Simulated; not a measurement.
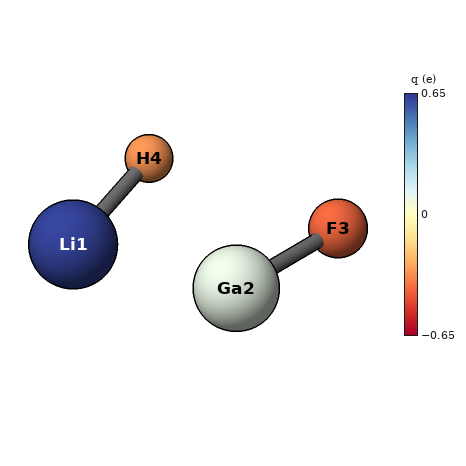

Atoms are coloured by their Mulliken charges. The geometry was computed by an optimisation with PBE0-D4/def2-TZVP. No frequency run is at hand to confirm it as a minimum. Level of theory: RKS PBE0-D4/def2-TZVP.

Give the Mulliken charges atom by atom.

| atom | value (e) |
| --- | --- |
| Li1 | 0.62 |
| Ga2 | 0.09 |
| F3 | −0.40 |
| H4 | −0.30 |

Mulliken values depend strongly on the basis set and can even reverse the polarity of a bond.

The PBE0-D4/def2-TZVP run behind this (4 atoms in its input) took 10 s of wall time on 2 threads of Intel Xeon Platinum 8259CL. The host was shared with other jobs. The program was a development build.
